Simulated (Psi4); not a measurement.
Run report: C5H6, single-point calculation

C5H6, SMILES C#CC=CC, computed with TPSSh/6-311+G**, RKS (Psi4 1.11).

The geometry comes from this level: PBE0-D4/def2-TZVP.

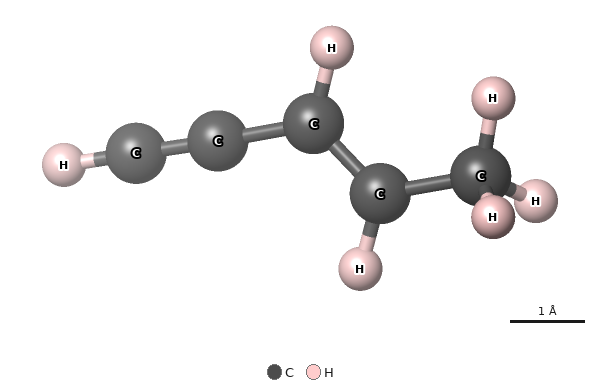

Figure 1. The structure (ball-and-stick view, seen at a tilt). Bond lengths as drawn: C–C 1.20 to 1.48 Å and C–H 1.06 to 1.09 Å.

**Input (c5h6.py)**
```python
import psi4

psi4.set_memory(1600000000)
psi4.set_num_threads(1)
psi4.set_output_file('run.log', False)

geom = psi4.geometry("""
0 1
C     -1.516600     1.700600     2.003600
C     -0.739100     1.143700     1.272900
C      0.204200     0.511000     0.426200
C     -0.092900    -0.483100    -0.413900
C      0.889700    -1.151100    -1.304600
H     -2.210500     2.187700     2.646400
H      1.227200     0.877200     0.483800
H     -1.121000    -0.834000    -0.456000
H      1.889700    -0.729500    -1.189400
H      0.593600    -1.055200    -2.354300
H      0.941200    -2.224300    -1.094000
symmetry c1
""")

psi4.set_options(dict(basis='6-311+G**', reference='rks', scf_type='df', level_shift=0.5))

E, wfn = psi4.energy('tpssh', return_wfn=True)
print('E =', round(E, 9))
for k, v in sorted(psi4.core.scalar_variables().items()):
    print(f'{k:45s} {v:18.10f}')
```

Launch command:
```bash
python c5h6.py
```

**Log**
```
h
    h
    h

    -----------------------------------------------------------------------

    Memory:     1.5 GiB
    Threads:    1
                ecpint, einsums, f̶o̶r̶t̶e̶, gauxc, gcp, g̶d̶m̶a̶, geometric, g̶p̶u̶_̶d̶f̶c̶c̶,
                i̶n̶t̶e̶g̶r̶a̶t̶o̶r̶x̶x̶, i̶p̶i̶, libefp, m̶d̶i̶, m̶p̶2̶d̶, m̶r̶c̶c̶, ooo,
                o̶p̶e̶n̶f̶e̶r̶m̶i̶o̶n̶p̶s̶i̶4̶, pcmsolver, p̶s̶i̶4̶f̶o̶c̶k̶c̶i̶, p̶s̶i̶x̶a̶s̶,
                p̶y̶e̶i̶n̶s̶u̶m̶s̶, r̶e̶s̶p̶, s̶i̶m̶i̶n̶t̶, s̶n̶s̶m̶p̶2̶,
                v̶2̶r̶d̶m̶_̶c̶a̶s̶s̶c̶f̶

   => Loading Basis Set <=

    Name: 6-311+G**
    Role: ORBITAL
    Keyword: BASIS

         ---------------------------------------------------------
                                   SCF
                              RKS Reference
                        1 Threads,   1525 MiB Core
         ---------------------------------------------------------

  ==> Geometry <==

    Molecular point group: c1
    Full point group: C1

    Geometry (in Angstrom), charge = 0, multiplicity = 1:

       Center              X                  Y                   Z               Mass
    ------------   -----------------  -----------------  -----------------  -----------------
         C           -1.308780118048     1.415027596506     1.673054297507    12.000000000000
         C           -0.531280118048     0.858127596506     0.942354297507    12.000000000000
         C            0.412019881952     0.225427596506     0.095654297507    12.000000000000
         C            0.114919881952    -0.768672403494    -0.744445702493    12.000000000000
         C            1.097519881952    -1.436672403494    -1.635145702493    12.000000000000
         H           -2.002680118048     1.902127596506     2.315854297507     1.007825032230
         H            1.435019881952     0.591627596506     0.153254297507     1.007825032230
         H           -0.913180118048    -1.119572403494    -0.786545702493     1.007825032230
         H            2.097519881952    -1.015072403494    -1.519945702493     1.007825032230
         H            0.801419881952    -1.340772403494    -2.684845702493     1.007825032230
         H            1.149019881952    -2.509872403494    -1.424545702493     1.007825032230

  Running in c1 symmetry.

  Rotational constants: A =      1.30641  B =      0.07553  C =      0.07235 [cm^-1]
  Rotational constants: A =  39165.30561  B =   2264.41299  C =   2169.13033 [MHz]
  Nuclear repulsion =  138.745127842496515

  Charge       = 0
  Multiplicity = 1
  Electrons    = 36
  Nalpha       = 18
  Nbeta        = 18

  ==> Algorithm <==

  SCF Algorithm Type is DF.
  DIIS enabled.
  MOM disabled.
  Fractional occupation disabled.
  Guess Type is SAD.
  Energy threshold   = 1.00e-06
  Density threshold  = 1.00e-06
  Integral threshold = 1.00e-12

  ==> Primary Basis <==

  Basis Set: 6-311+G**
    Blend: 6-311+G**
    Number of shells: 74
    Number of basis functions: 146
    Number of Cartesian functions: 151
    Spherical Harmonics?: true
    Max angular momentum: 2

  ==> DFT Potential <==

   => LibXC <=

    Version 7.1.2

   => Composite Functional: TPSSH <=

    TPSSh Hyb-GGA Exchange-Correlation Functional

    Deriv               =              1
    GGA                 =           TRUE
    Meta                =           TRUE

    Exchange Hybrid     =           TRUE
    MP2 Hybrid          =          FALSE

   => Exchange Functionals <=

    0.9000   Tao, Perdew, Staroverov & Scuseria

   => Exact (HF) Exchange <=

    0.1000               HF

   => Correlation Functionals <=

    1.0000   Tao, Perdew, Staroverov & Scuseria

   => LibXC Density Thresholds  <==

    XC_HYB_MGGA_XC_TPSSH:  1.00E-15

   => Molecular Quadrature <=

    Radial Scheme          =       TREUTLER
    Pruning Scheme         =           NONE
    Nuclear Scheme         =       TREUTLER

    Blocking Scheme        =         OCTREE
    BS radius alpha        =              1
    Pruning alpha          =              1
    Radial Points          =             75
    Spherical Points       =            302
    Total Points           =         238072
    Total Blocks           =           1805
    Max Points             =            256
    Max Functions          =            142
    Weights Tolerance      =       1.00E-15

   => Loading Basis Set <=

    Name: (6-311+G** AUX)
    Role: JKFIT
    Keyword: DF_BASIS_SCF

  ==> Integral Setup <==

  DFHelper Memory: AOs need 0.113 GiB; user supplied 0.113 GiB.
  SCF_SUBTYPE=INCORE selected. In-core MEM_DF algorithm will be used.
  Using in-core AOs.

  ==> MemDFJK: Density-Fitted J/K Matrices <==

    J tasked:                   Yes
    K tasked:                   Yes
    wK tasked:                   No
    Memory [MiB]:               116
    Algorithm:                 Core
    Schwarz Cutoff:           1E-12
    Mask sparsity (%):       5.2730
    Fitting Condition:        1E-10

   => Auxiliary Basis Set <=

  Basis Set: (6-311+G** AUX)
    Blend: HEAVY-AUG-CC-PVTZ-JKFIT
    Number of shells: 210
    Number of basis functions: 700
    Number of Cartesian functions: 865
    Spherical Harmonics?: true
    Max angular momentum: 4

  Cached 50.0% of DFT collocation blocks in 0.980 [GiB].

  Minimum eigenvalue in the overlap matrix is 1.0133941120E-06.
  Reciprocal condition number of the overlap matrix is 1.0447985376E-07.
    Using symmetric orthogonalization.

  ==> Pre-Iterations <==

  SCF Guess: Superposition of Atomic Densities via on-the-fly atomic UHF (no occupation information).

   -------------------------
    Irrep   Nso     Nmo
   -------------------------
     A        146     146
   -------------------------
    Total     146     146
   -------------------------

  ==> Iterations <==

                           Total Energy        Delta E     RMS |[F,P]|

   @DF-RKS iter SAD:  -193.19296848666346   -1.93193e+02   0.00000e+00
   @DF-RKS iter   1:  -193.57887030667794   -3.85902e-01   6.82460e-03 ADIIS/DIIS
   @DF-RKS iter   2:  -193.25335950746273    3.25511e-01   8.17114e-03 ADIIS/DIIS
   @DF-RKS iter   3:  -194.04727066955289   -7.93911e-01   2.44184e-03 ADIIS/DIIS
   @DF-RKS iter   4:  -194.10503820432257   -5.77675e-02   1.16610e-03 ADIIS/DIIS
   @DF-RKS iter   5:  -194.11930265496952   -1.42645e-02   1.52107e-04 ADIIS/DIIS
   @DF-RKS iter   6:  -194.11941601986868   -1.13365e-04   1.17701e-04 ADIIS/DIIS
   @DF-RKS iter   7:  -194.11956807735370   -1.52057e-04   2.05550e-05 DIIS
   @DF-RKS iter   8:  -194.11957289049104   -4.81314e-06   5.55254e-06 DIIS
   @DF-RKS iter   9:  -194.11957321176348   -3.21272e-07   9.49012e-07 DIIS
  Energy and wave function converged.

  ==> Post-Iterations <==

   Electrons on quadrature grid:
      Ntotal   =   35.9999973477 ; deviation = -2.652e-06

    Orbital Energies [Eh]
    ---------------------

    Doubly Occupied:

       1A    -10.131011     2A    -10.128399     3A    -10.117829
       4A    -10.111945     5A    -10.103608     6A     -0.800751
       7A     -0.737387     8A     -0.680226     9A     -0.573532
      10A     -0.518234    11A     -0.476218    12A     -0.429645
      13A     -0.409321    14A     -0.378478    15A     -0.353875
      16A     -0.318133    17A     -0.264779    18A     -0.228040

    Virtual:

      19A     -0.041195    20A      0.007296    21A      0.017950
      22A      0.024266    23A      0.034076    24A      0.044826
      25A      0.049526    26A      0.063637    27A      0.069633
      28A      0.078179    29A      0.084276    30A      0.086843
      31A      0.102948    32A      0.107052    33A      0.121625
      34A      0.142408    35A      0.147922    36A      0.156376
      37A      0.171854    38A      0.172562    39A      0.181332
      40A      0.193205    41A      0.197716    42A      0.200989
      43A      0.210782    44A      0.224759    45A      0.239699
      46A      0.263953    47A      0.270051    48A      0.299351
      49A      0.333073    50A      0.395251    51A      0.419041
      52A      0.423423    53A      0.441062    54A      0.481481
      55A      0.499311    56A      0.538418    57A      0.539074
      58A      0.562143    59A      0.581282    60A      0.607747
      61A      0.608053    62A      0.617916    63A      0.624333
      64A      0.662217    65A      0.682223    66A      0.688277
      67A      0.712691    68A      0.720865    69A      0.732947
      70A      0.771469    71A      0.814453    72A      0.847735
      73A      0.874356    74A      0.891480    75A      0.952538
      76A      0.998036    77A      1.042123    78A      1.077607
      79A      1.082741    80A      1.165140    81A      1.183745
      82A      1.199682    83A      1.262150    84A      1.336918
      85A      1.371381    86A      1.433595    87A      1.458770
      88A      1.458804    89A      1.492684    90A      1.549094
      91A      1.550069    92A      1.563201    93A      1.566369
      94A      1.625345    95A      1.635253    96A      1.698835
      97A      1.769165    98A      1.774737    99A      1.795313
     100A      1.810962   101A      1.866863   102A      1.933493
     103A      2.027191   104A      2.059366   105A      2.068892
     106A      2.086295   107A      2.148143   108A      2.203441
     109A      2.237046   110A      2.351491   111A      2.353336
     112A      2.458539   113A      2.477937   114A      2.499061
     115A      2.535222   116A      2.589080   117A      2.636913
     118A      2.639453   119A      2.647989   120A      2.677137
     121A      2.722849   122A      2.726385   123A      2.755547
     124A      2.777856   125A      2.877978   126A      2.952366
     127A      2.971432   128A      2.991174   129A      3.035800
     130A      3.042676   131A      3.158058   132A      3.199688
     133A      3.318778   134A      3.430831   135A      3.519727
     136A      3.595044   137A      3.833399   138A      3.893182
     139A      3.917072   140A      4.169419   141A      4.367105
     142A     23.654250   143A     23.924585   144A     24.071062
     145A     24.359120   146A     25.290783

    Final Occupation by Irrep:
              A
    DOCC [    18 ]
    NA   [    18 ]
    NB   [    18 ]

  @DF-RKS Final Energy:  -194.11957321176348

   => Energetics <=

    Nuclear Repulsion Energy =            138.7451278424965153
    One-Electron Energy =                -533.9788765730279465
    Two-Electron Energy =                 227.6655467648295996
    DFT Exchange-Correlation Energy =     -26.5513712460616560
    Empirical Dispersion Energy =           0.0000000000000000
    VV10 Nonlocal Energy =                  0.0000000000000000
    Total Energy =                       -194.1195732117634805

Computation Completed

Properties will be evaluated at   0.000000,   0.000000,   0.000000 [a0]

Properties computed using the SCF density matrix

 Multipole Moments:

 ------------------------------------------------------------------------------------
     Multipole            Electronic (a.u.)      Nuclear  (a.u.)        Total (a.u.)
 ------------------------------------------------------------------------------------

 L = 1.  Multiply by 2.5417464519 to convert [e a0] to [Debye]
 Dipole X            :         -2.2459422            2.4065960            0.1606538
 Dipole Y            :          2.9873616           -3.2732070           -0.2858454
 Dipole Z            :          3.3903808           -3.6999804           -0.3095996
 Magnitude           :                                                    0.4509647

 ------------------------------------------------------------------------------------

	total time  =         27 seconds =       0.45 minutes
```

**Standard output**
```
E = -194.119573212
CURRENT ENERGY                                   -194.1195732118
CURRENT REFERENCE ENERGY                         -194.1195732118
DD SOLVATION ENERGY                                 0.0000000000
DFT FUNCTIONAL TOTAL ENERGY                      -194.1195732118
DFT TOTAL ENERGY                                 -194.1195732118
DFT VV10 ENERGY                                     0.0000000000
DFT XC ENERGY                                     -26.5513712461
GRID ELECTRONS ALPHA                               17.9999986738
GRID ELECTRONS BETA                                17.9999986738
GRID ELECTRONS TOTAL                               35.9999973477
NUCLEAR REPULSION ENERGY                          138.7451278425
ONE-ELECTRON ENERGY                              -533.9788765730
PCM POLARIZATION ENERGY                             0.0000000000
PE ENERGY                                           0.0000000000
SCF ITERATION ENERGY                             -194.1195732118
SCF ITERATIONS                                      9.0000000000
SCF TOTAL ENERGY                                 -194.1195732118
TWO-ELECTRON ENERGY                               227.6655467648
XC GRID RADIAL POINTS                              75.0000000000
XC GRID SPHERICAL POINTS                          302.0000000000
XC GRID TOTAL POINTS                           238072.0000000000
```

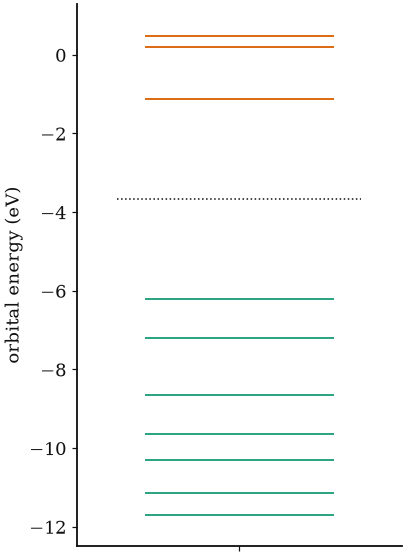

Figure 2. Orbital energies near the frontier; the dotted line parts filled from empty levels, and levels within 0.02 eV of each other stand side by side. Highest filled −6.21 eV, lowest empty −1.12 eV, 5.09 eV apart.

**Summary**

| quantity | value |
| --- | --- |
| outcome | converged |
| total energy | −194.119573 hartree |
| basis functions | 146 |
| HOMO | −6.21 eV |
| LUMO | −1.12 eV |
| dipole moment | 1.15 D |
| hardware | 1 thread of Intel Xeon (Sapphire Rapids), 16 GiB of memory available, shared host |
| wall time | 28 s |
| peak memory | 1.3 GiB |
